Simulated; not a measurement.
## Geometry relaxation, with input and output: BHOF2

The run: geometry relaxation of BHOF2, SMILES OB(F)F. Method and program: MP2/6-31G*, RHF.

The geometry comes from this level: PBE0-D4/def2-TZVP.

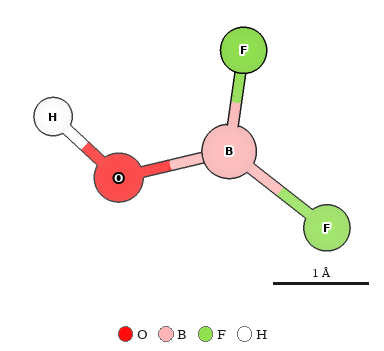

Figure 1. The structure as given in the input (ball-and-stick view, seen at a tilt). Bond lengths as drawn: B–F 1.32 to 1.33 Å, B–O 1.35 Å and H–O 0.96 Å.

Input
```yaml
crystal:
  periodic: [false, false, false]
  atoms:
    - {symbol: O, position_ang: [0.038630, 1.000750, 0.174310]}
    - {symbol: B, position_ang: [0.105760, -0.342460, 0.137210]}
    - {symbol: F, position_ang: [0.731030, -0.986880, 1.100700]}
    - {symbol: F, position_ang: [-0.439530, -1.051930, -0.843330]}
    - {symbol: H, position_ang: [-0.435890, 1.380520, -0.568880]}
basis:
  gaussian:
    orbitals: "6-31G*"
magnetization:
  spin_polarized: false
  initial_magnetization: 0
correlation:
  method: mp2
relax:
  f_tol: 0.002
output: {orbitals: {seedname: orbitals}}
```

Launched with:
```bash
dft run input.yaml --threads 1 --pin off --max-ram 3480MiB --events-out events.jsonl --progress --plain --runs-dir runs
```

Log
```
The last accepted step is kept in runs//last_step.txt (removed where the run ends without a failure and the disk answers)
Functional definition: HF
  name "HF"
  exchange = exact_x
  correlation = 0
these checks for a lower state are left out or cut short: cluster_reference
599 factors; integrals over basis functions are off by at most 4.2e-4 eV
mean field evaluation 1: about -8138.8413 eV, gradient 3.9e1 eV
mean field evaluation 2: about -8138.8424 eV, gradient 3.9e1 eV
mean field evaluation 4: about -8141.4032 eV, gradient 2.2e0 eV
mean field evaluation 8: about -8141.4168 eV, gradient 5.0e-2 eV
mean field -8141.41684803 eV, -299.1915507147 hartree, gradient 2.2e-6 eV, S^2 0.000000; 0 other end points of the search recorded, 0 dependent functions left out
4 core orbitals not correlated: weight in the atoms' cores, before any rotation towards them, 1.000 or more for the frozen orbitals, at most 0.000 for the correlated occupied ones
reference -8141.41684803 eV, -299.1915507147 hartree; 12, 12 occupied and 46, 46 virtual orbitals, 599 factors
second order -16.08993368 eV of doubles, -0.00000000 eV of singles
the calculation of the forces begins
relax step   1: F+E_penalty+E_count = -8157.50678171 eV  Δ(F+E_penalty+E_count) = +0.000e0 eV  max|allowed force component| = 5.001e-1 eV/Å  Δτ_max = 0.0000 Å  (36 SCF iters, accepted)
these checks for a lower state are left out or cut short: starts, cluster_reference, orbital_swaps, neighbouring_geometries, increment
599 factors; integrals over basis functions are off by at most 4.3e-4 eV
mean field evaluation 16: about -8141.3915 eV, gradient 1.8e-3 eV
mean field -8141.39385713 eV, -299.1907058146 hartree, gradient 1.5e-6 eV, S^2 0.000000; 0 other end points of the search recorded, 0 dependent functions left out
4 core orbitals not correlated: weight in the atoms' cores, before any rotation towards them, 1.000 or more for the frozen orbitals, at most 0.000 for the correlated occupied ones
reference -8141.39385713 eV, -299.1907058146 hartree; 12, 12 occupied and 46, 46 virtual orbitals, 599 factors
second order -16.12455526 eV of doubles, -0.00000000 eV of singles
the calculation of the forces begins
relax step   2: F+E_penalty+E_count = -8157.51841239 eV  Δ(F+E_penalty+E_count) = -1.163e-2 eV  max|allowed force component| = 1.802e-1 eV/Å  Δτ_max = 0.0095 Å  (35 SCF iters, accepted)
these checks for a lower state are left out or cut short: starts, cluster_reference, orbital_swaps, neighbouring_geometries, increment
599 factors; integrals over basis functions are off by at most 4.4e-4 eV
mean field -8141.37699516 eV, -299.1900861485 hartree, gradient 1.5e-6 eV, S^2 0.000000; 0 other end points of the search recorded, 0 dependent functions left out
4 core orbitals not correlated: weight in the atoms' cores, before any rotation towards them, 1.000 or more for the frozen orbitals, at most 0.000 for the correlated occupied ones
reference -8141.37699516 eV, -299.1900861485 hartree; 12, 12 occupied and 46, 46 virtual orbitals, 599 factors
second order -16.14344637 eV of doubles, -0.00000000 eV of singles
the calculation of the forces begins
mean field evaluation 32: about -8141.3770 eV, gradient 1.5e-6 eV
relax step   3: F+E_penalty+E_count = -8157.52044153 eV  Δ(F+E_penalty+E_count) = -2.029e-3 eV  max|allowed force component| = 4.347e-2 eV/Å  Δτ_max = 0.0049 Å  (36 SCF iters, accepted)
these checks for a lower state are left out or cut short: starts, cluster_reference, orbital_swaps, neighbouring_geometries, increment
599 factors; integrals over basis functions are off by at most 4.5e-4 eV
mean field -8141.37630744 eV, -299.1900608754 hartree, gradient 1.5e-6 eV, S^2 0.000000; 0 other end points of the search recorded, 0 dependent functions left out
4 core orbitals not correlated: weight in the atoms' cores, before any rotation towards them, 1.000 or more for the frozen orbitals, at most 0.000 for the correlated occupied ones
reference -8141.37630744 eV, -299.1900608754 hartree; 12, 12 occupied and 46, 46 virtual orbitals, 599 factors
second order -16.14434085 eV of doubles, -0.00000000 eV of singles
the calculation of the forces begins
relax step   4: F+E_penalty+E_count = -8157.52064829 eV  Δ(F+E_penalty+E_count) = -2.068e-4 eV  max|allowed force component| = 1.166e-1 eV/Å  Δτ_max = 0.0103 Å  (35 SCF iters, accepted)
these checks for a lower state are left out or cut short: starts, cluster_reference, orbital_swaps, neighbouring_geometries, increment
599 factors; integrals over basis functions are off by at most 4.4e-4 eV
mean field -8141.37585454 eV, -299.1900442315 hartree, gradient 1.5e-6 eV, S^2 0.000000; 0 other end points of the search recorded, 0 dependent functions left out
4 core orbitals not correlated: weight in the atoms' cores, before any rotation towards them, 1.000 or more for the frozen orbitals, at most 0.000 for the correlated occupied ones
reference -8141.37585454 eV, -299.1900442315 hartree; 12, 12 occupied and 46, 46 virtual orbitals, 599 factors
second order -16.14492577 eV of doubles, -0.00000000 eV of singles
the calculation of the forces begins
relax step   5: F+E_penalty+E_count = -8157.52078031 eV  Δ(F+E_penalty+E_count) = -1.320e-4 eV  max|allowed force component| = 6.152e-3 eV/Å  Δτ_max = 0.0017 Å  (36 SCF iters, accepted)
these checks for a lower state are left out or cut short: starts, cluster_reference, orbital_swaps, neighbouring_geometries, increment
599 factors; integrals over basis functions are off by at most 4.4e-4 eV
mean field -8141.37593469 eV, -299.1900471772 hartree, gradient 3.0e-6 eV, S^2 0.000000; 0 other end points of the search recorded, 0 dependent functions left out
4 core orbitals not correlated: weight in the atoms' cores, before any rotation towards them, 1.000 or more for the frozen orbitals, at most 0.000 for the correlated occupied ones
reference -8141.37593469 eV, -299.1900471772 hartree; 12, 12 occupied and 46, 46 virtual orbitals, 599 factors
second order -16.14485079 eV of doubles, -0.00000000 eV of singles
the calculation of the forces begins
relax step   6: F+E_penalty+E_count = -8157.52078549 eV  Δ(F+E_penalty+E_count) = -5.175e-6 eV  max|allowed force component| = 3.605e-4 eV/Å  Δτ_max = 0.0005 Å  (25 SCF iters, accepted)
these checks for a lower state are left out or cut short: cluster_reference
599 factors; integrals over basis functions are off by at most 4.4e-4 eV
mean field evaluation 64: about -8141.3618 eV, gradient 2.2e0 eV
```

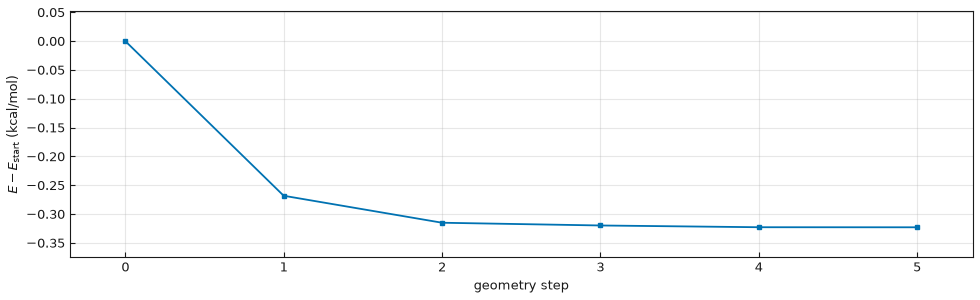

Figure 2. Progress of the relaxation, step by step (the first geometry is step 0 here and step 1 in the log). After 5 geometry steps the energy has fallen by 0.32 kcal/mol. The largest force component goes from 0.5 to 0.00036 eV/Å. The largest moves after the best rigid fit, 0.015 Å, are those of O1 and F3. By element the largest moves are F 0.015 Å, O 0.014 Å, H 0.014 Å, B 0.004 Å. Among the contacts that change: B2–F4 1.327 → 1.340 Å, B2–F3 1.317 → 1.329 Å, O1–B2 1.345 → 1.356 Å, O1–H5 0.960 → 0.970 Å. (Atoms are counted from 1 in the order of the input.)

```
mean field -8141.37593469 eV, -299.1900471772 hartree, gradient 3.0e-6 eV, S^2 0.000000; 1 other end points of the search recorded, 0 dependent functions left out
4 core orbitals not correlated: weight in the atoms' cores, before any rotation towards them, 1.000 or more for the frozen orbitals, at most 0.000 for the correlated occupied ones
reference -8141.37593469 eV, -299.1900471772 hartree; 12, 12 occupied and 46, 46 virtual orbitals, 599 factors
second order -16.14485079 eV of doubles, -0.00000000 eV of singles
the calculation of the forces begins
Total energy: -8157.52078549 eV, -299.7833595005 hartree
Atom 0 at     0.042277     1.012471     0.181691 Å, force    -0.000106    -0.000058    -0.000192 eV/Å
Atom 1 at     0.107625    -0.341138     0.140452 Å, force     0.000275     0.000232     0.000324 eV/Å
Atom 2 at     0.737611    -0.995238     1.110641 Å, force    -0.000063    -0.000360    -0.000067 eV/Å
Atom 3 at    -0.446363    -1.048012    -0.854198 Å, force     0.000018     0.000050     0.000071 eV/Å
Atom 4 at    -0.441150     1.371918    -0.578576 Å, force    -0.000124     0.000137    -0.000136 eV/Å
Dipole moment:    -0.194565     0.248869    -0.294476 e Å
Checks for a lower state left out: cluster_reference
```

Trajectory as extended XYZ (Å, eV, eV/Å), 6 frames, from step=1 to step=6
```
5
Properties=species:S:1:pos:R:3:forces:R:3 step=1 energy=-8157.50678
O     0.0386    1.0008    0.1743    0.2405   0.3887   0.4409
B     0.1058   -0.3425    0.1372   -0.0388   0.0899  -0.0544
F     0.7310   -0.9869    1.1007    0.3216  -0.2900   0.5001
F    -0.4395   -1.0519   -0.8433   -0.2802  -0.3151  -0.4983
H    -0.4359    1.3805   -0.5689   -0.2431   0.1266  -0.3883
5
Properties=species:S:1:pos:R:3:forces:R:3 step=2 energy=-8157.51841
O     0.0398    1.0061    0.1769    0.0880   0.1774   0.1650
B     0.1065   -0.3436    0.1382   -0.0257   0.0385  -0.0377
F     0.7355   -0.9918    1.1075    0.1116  -0.0956   0.1739
F    -0.4430   -1.0550   -0.8494   -0.1017  -0.1054  -0.1802
H    -0.4388    1.3843   -0.5733   -0.0722  -0.0149  -0.1211
5
Properties=species:S:1:pos:R:3:forces:R:3 step=3 energy=-8157.52044
O     0.0411    1.0099    0.1794    0.0176   0.0388   0.0349
B     0.1068   -0.3431    0.1390   -0.0060  -0.0112  -0.0160
F     0.7379   -0.9940    1.1111   -0.0056   0.0038  -0.0071
F    -0.4455   -1.0543   -0.8535    0.0000   0.0120   0.0029
H    -0.4402    1.3815   -0.5760   -0.0060  -0.0435  -0.0147
5
Properties=species:S:1:pos:R:3:forces:R:3 step=4 energy=-8157.52065
O     0.0419    1.0122    0.1817    0.0073  -0.0389   0.0036
B     0.1082   -0.3427    0.1411   -0.0365   0.1166  -0.0409
F     0.7379   -0.9946    1.1110    0.0220  -0.0390   0.0306
F    -0.4469   -1.0466   -0.8547    0.0035  -0.0287   0.0000
H    -0.4411    1.3717   -0.5790    0.0037  -0.0100   0.0067
5
Properties=species:S:1:pos:R:3:forces:R:3 step=5 energy=-8157.52078
O     0.0423    1.0122    0.1817   -0.0020   0.0020   0.0017
B     0.1072   -0.3414    0.1406    0.0060   0.0053  -0.0055
F     0.7379   -0.9949    1.1108   -0.0041  -0.0045  -0.0018
F    -0.4464   -1.0480   -0.8545    0.0007  -0.0018   0.0062
H    -0.4410    1.3721   -0.5785   -0.0005  -0.0010  -0.0005
5
Properties=species:S:1:pos:R:3:forces:R:3 step=6 energy=-8157.52078
O     0.0423    1.0125    0.1817   -0.0001  -0.0001  -0.0002
B     0.1076   -0.3411    0.1405    0.0003   0.0002   0.0003
F     0.7376   -0.9952    1.1106   -0.0001  -0.0004  -0.0001
F    -0.4464   -1.0480   -0.8542    0.0000   0.0001   0.0001
H    -0.4411    1.3719   -0.5786   -0.0001   0.0001  -0.0001
```

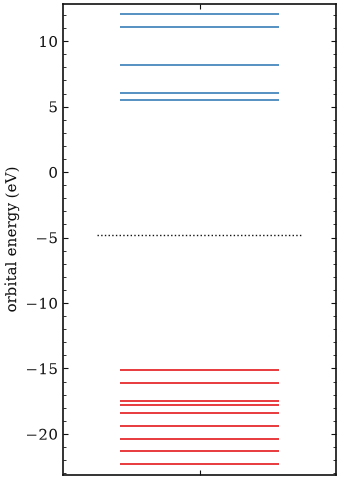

Figure 3. Orbital energies near the frontier (SCF reference); the dotted line parts filled from empty levels, and levels within 0.02 eV of each other stand side by side. Highest filled −15.10 eV, lowest empty 5.51 eV, 20.61 eV apart.

Results in brief

```json
{"quantity": "outcome", "value": "converged"}
{"quantity": "total energy", "value": "−299.783360 hartree"}
{"quantity": "SCF energy", "value": "−299.190047 hartree"}
{"quantity": "MP2 energy", "value": "−299.783360 hartree"}
{"quantity": "correlation energy", "value": "−0.593312 hartree"}
{"quantity": "basis functions", "value": "62"}
{"quantity": "largest force", "value": "0.000 eV/Å"}
{"quantity": "SCF solution under orbital rotations", "value": "stable"}
{"quantity": "HOMO of the SCF reference", "value": "−15.10 eV"}
{"quantity": "LUMO of the SCF reference", "value": "5.51 eV"}
{"quantity": "hardware", "value": "1 thread of Arm Neoverse V2, 24 GiB of memory available, shared host"}
{"quantity": "wall time", "value": "8.7 s"}
{"quantity": "peak memory", "value": "0.12 GiB"}
```
